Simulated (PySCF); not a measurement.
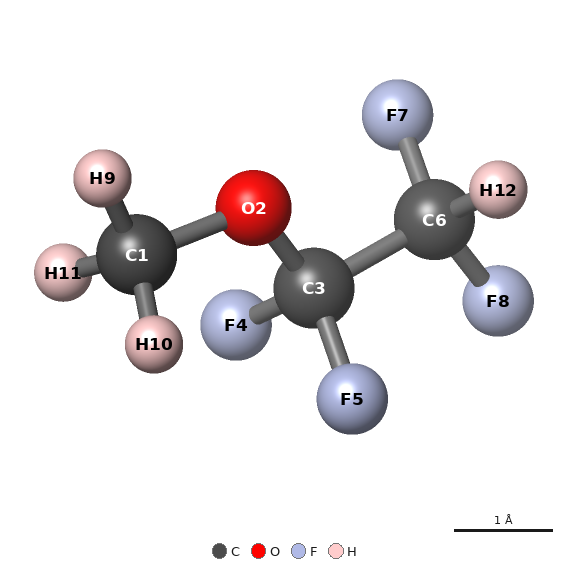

The view is orthographic, and the bar gives the scale. The computed structure is the end point of a PBE0-D3(BJ)/def2-SVP optimisation. No frequency run is at hand to confirm it as a minimum.

Write Cartesian coordinates in Å in the frame of the picture: x to the right, y up, z towards the viewer, origin at the mean of the atomic positions.

```xyz
12
C3H4F4O
C   -1.55   0.03   1.11
O   -0.34   0.51   0.54
C    0.28  -0.31  -0.31
F   -0.52  -0.69  -1.33
F    0.68  -1.45   0.30
C    1.52   0.40  -0.86
F    1.14   1.47  -1.56
F    2.18  -0.44  -1.68
H   -1.90   0.82   1.79
H   -1.37  -0.89   1.68
H   -2.30  -0.15   0.34
H    2.18   0.70  -0.03
```

Run time: the PBE0-D3(BJ)/def2-SVP geometry optimisation behind this (12 atoms in its input) took 59 s (wall time) on one thread (processor not recorded).
